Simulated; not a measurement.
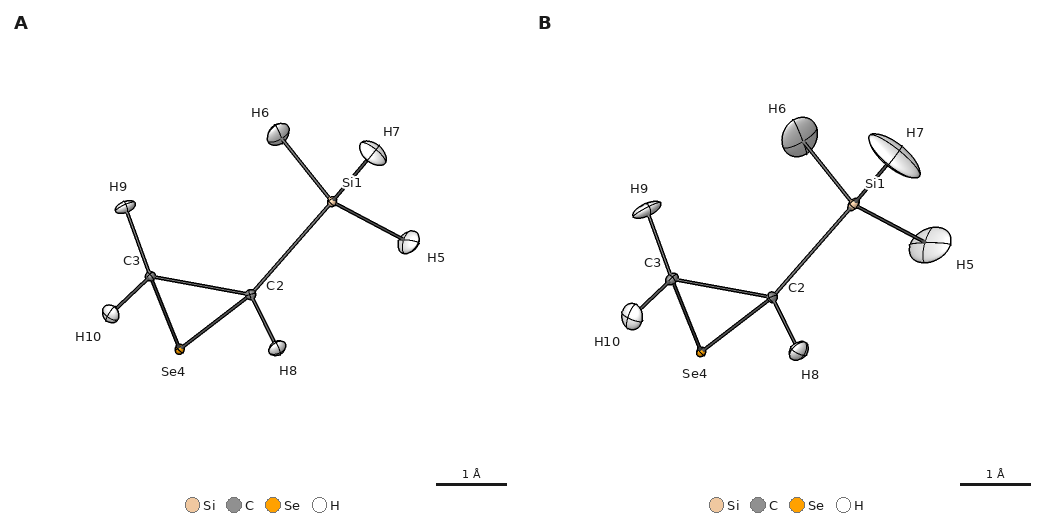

Displacement ellipsoids at the 50 % level, scaled by 0.7, from the internal vibrations of the free molecule (harmonic, no overall translation or rotation; no half-axis is drawn under 0.075 Å). Vibrations computed with RKS PBE0-D4/def2-TZVP. One panel is for 0 K (zero-point motion alone), the other for 600 K.

### Which panel is for 600 K?

B.

### How much does the mean-square displacement of H5 grow, and why?

U_eq goes from 0.0270 to 0.0933 Å², a factor of 3.5. Modes below kT (417 cm⁻¹ at 600 K) grow about in proportion to T, and the lowest lies at 134 cm⁻¹; the mean-square amplitude of a mode is its zero-point value times coth(ħω/2kT), which comes close to 1 only above about 3kT.

Run time: the PBE0-D4/def2-TZVP vibrational analysis behind this (10 atoms in its input) took 3.3 min (wall time) on 4 threads of Intel Xeon Platinum 8375C. The host was shared with other jobs. The program was a development build.
